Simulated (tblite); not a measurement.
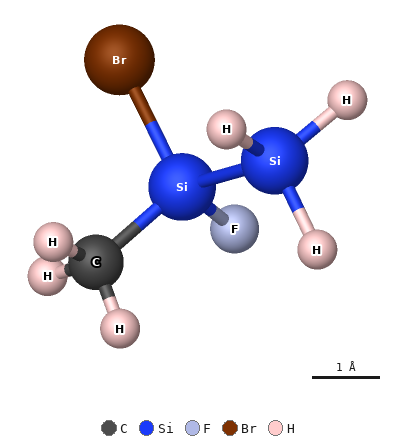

Figure 1. The structure as given in the input (ball-and-stick view, seen at a tilt). Bond lengths as drawn: Br–Si 2.22 Å, C–H 1.10 to 1.13 Å, C–Si 1.78 Å, F–Si 1.62 Å, H–Si 1.45 to 1.56 Å and Si–Si 2.27 Å.

**CH6BrFSi2: property calculation**

The run: property calculation of CH6BrFSi2, SMILES C[Si](F)([SiH3])Br. Method and program: GFN2-xTB, R-SCC (tblite 0.8.0).

The geometry: force field.

### The input (xtb_job.py)
```python
import json
import numpy as np
from tblite.interface import Calculator
from tblite.interface import symbols_to_numbers

symbols = list(map(str, np.loadtxt("input.xyz", skiprows=2, usecols=0, dtype=str, ndmin=1)))
numbers = np.array(symbols_to_numbers(symbols))
positions = np.loadtxt("input.xyz", skiprows=2, usecols=(1, 2, 3), ndmin=2) / 0.5291772

tb = Calculator("GFN2-xTB", numbers, positions, charge=0, uhf=0)
tb.add("bond-orders")
tb.add("molecular-multipoles")
result = tb.singlepoint()

thr = 0.3
print(f"E(total): {result.get('energy') * 2625.4996:.8f} kJ/mol")
eps = np.atleast_2d(result.get("orbital-energies")) * 27.211386
occ = np.atleast_2d(result.get("orbital-occupations"))
filled = occ.sum(axis=0) if eps.shape[0] == 1 else occ[0]
homo = np.nonzero(filled > 0.5)[0].max()
print(f"HOMO {eps[0, homo]:.4f} eV")
if homo + 1 < eps.shape[1]:
    print(f"LUMO {eps[0, homo + 1]:.4f} eV, gap {eps[0, homo + 1] - eps[0, homo]:.4f} eV")
mu = result.get("dipole") * 2.541746
print(f"Dipole moment: {np.linalg.norm(mu):.4f} D, components " + " ".join(f"{c:.4f}" for c in mu))
q = result.get("charges")
print("atom     charge    atomic energy/Eh")
for i, (s, e) in enumerate(zip(symbols, result.get("energies"))):
    print(f"{s:<2}{i + 1:<3} {q[i]:9.4f} {e:14.6f}")
bo = result.get("bond-orders")
bo = bo[..., 0] if bo.ndim == 3 else bo
print("Wiberg-Mayer bond orders above {}:".format(thr))
for i in range(len(symbols)):
    for k in range(i):
        if bo[i, k] > thr:
            print(f"  {symbols[k]}{k + 1}-{symbols[i]}{i + 1}  {bo[i, k]:.3f}")
print("traceless quadrupole (xx xy yy xz yz zz, e bohr^2):", np.round(result.get("quadrupole"), 4))
out = {k: np.asarray(result.get(k)).tolist() for k in ("energy", "gradient", "charges", "dipole", "orbital-energies", "orbital-occupations", "bond-orders", "energies", "quadrupole")}
out.update(symbols=symbols, positions=(positions * 0.529177210903).tolist())
json.dump(out, open("results.json", "w"))
```

### File input.xyz
```
11

C     -0.424200     1.472000    -0.542700
Si     0.522300    -0.037000    -0.639600
F      0.283900    -0.683500    -2.105300
Si    -0.069100    -1.472100     1.020300
Br     2.672500     0.479800    -0.422400
H     -0.351100     2.040200     0.406600
H     -0.148100     2.222700    -1.334600
H     -1.500800     1.327900    -0.695100
H      0.638500    -2.735200     1.042300
H     -1.585300    -1.816400     0.907400
H      0.026700    -0.855500     2.383700
```

Launch command:
```bash
python xtb_job.py
```

### Output
```
------------------------------------------------------------
  cycle        total energy    energy error   density error
------------------------------------------------------------
      1     -17.23767679338  -1.7357072E+01   2.6204873E-01
      2     -17.49174526701  -2.5406847E-01   1.4915728E-01
      3     -17.53997427854  -4.8229012E-02   7.4405585E-02
      4     -17.54595598824  -5.9817097E-03   5.8697887E-02
      5     -17.55376905186  -7.8130636E-03   3.0143066E-02
      6     -17.55477967921  -1.0106274E-03   1.7669443E-02
      7     -17.55502322988  -2.4355067E-04   1.4046124E-02
      8     -17.55529555091  -2.7232103E-04   6.9912806E-03
      9     -17.55543137574  -1.3582483E-04   4.2234008E-03
     10     -17.55545912457  -2.7748830E-05   1.5920339E-03
     11     -17.55545958292  -4.5834510E-07   1.0906640E-03
     12     -17.55545968740  -1.0448471E-07   3.7142999E-04
     13     -17.55545992431  -2.3690871E-07   2.4035208E-04
     14     -17.55546018598  -2.6166993E-07   4.6772806E-05
     15     -17.55546018567   3.1418779E-10   2.5153028E-05
     16     -17.55546018744  -1.7686581E-09   9.0918708E-06
------------------------------------------------------------

 total:                                   0.007 sec
E(total): -46091.85369993 kJ/mol
HOMO -10.7955 eV
LUMO -6.3381 eV, gap 4.4574 eV
Dipole moment: 4.3004 D, components -4.2436 0.0097 0.6967
atom     charge    atomic energy/Eh
C 1     -0.1946      -2.172205
Si2      0.5179      -1.739807
F 3     -0.2743      -4.760128
Si4      0.4005      -1.682097
Br5     -0.2262      -4.185507
H 6      0.0323      -0.497956
H 7      0.0425      -0.491357
H 8      0.0293      -0.499298
H 9     -0.0885      -0.505426
H 10    -0.1340      -0.513923
H 11    -0.1050      -0.507757
Wiberg-Mayer bond orders above 0.3:
  C1-Si2  0.923
  Si2-F3  1.105
  Si2-Si4  0.781
  Si2-Br5  1.086
  C1-H6  0.987
  C1-H7  0.973
  C1-H8  0.985
  Si4-H9  0.901
  Si4-H10  0.894
  Si4-H11  0.900
traceless quadrupole (xx xy yy xz yz zz, e bohr^2): [-13.0022 -12.6373   9.1859   4.4625  -2.359    3.8162]
```

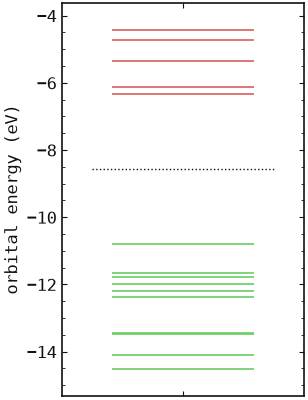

Figure 2. Orbital energies near the frontier; the dotted line parts filled from empty levels, and levels within 0.02 eV of each other stand side by side. Highest filled −10.80 eV, lowest empty −6.34 eV, 4.46 eV apart.

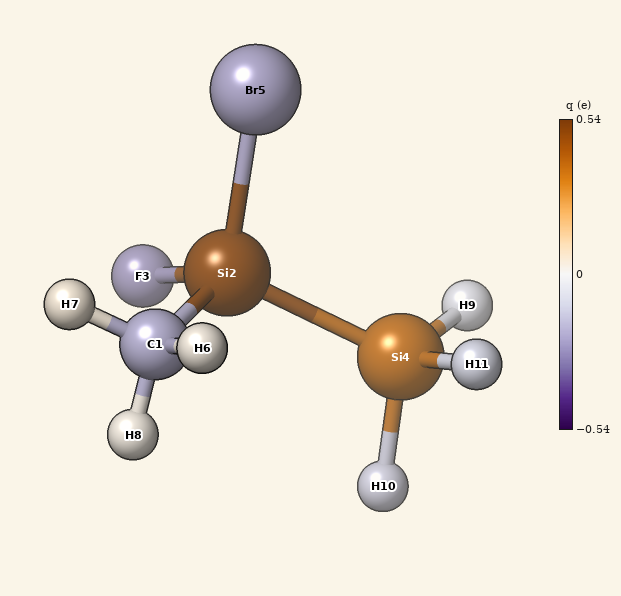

Figure 3. Mulliken charges, as the colour of each atom (ball-and-stick view, seen at a tilt; atoms are numbered from 1 in the order of the input). By element: C −0.19, Si +0.40 to +0.52, F −0.27, Br −0.23 and H −0.13 to +0.04 e.

### Key numbers

| quantity | value |
| --- | --- |
| outcome | converged |
| total energy | −17.555460 hartree |
| basis functions | 41 |
| largest force | 4.214 eV/Å |
| HOMO | −10.80 eV |
| LUMO | −6.34 eV |
| dipole moment | 4.30 D |
| hardware | 1 thread of Arm Neoverse V1, 24 GiB of memory available, shared host |
| peak memory | 0.041 GiB |

Run time: the tblite run behind this (11 atoms in its input) took 0.14 s (wall time) on one thread of Arm Neoverse V1. The machine was shared with other jobs, which can slow a run.
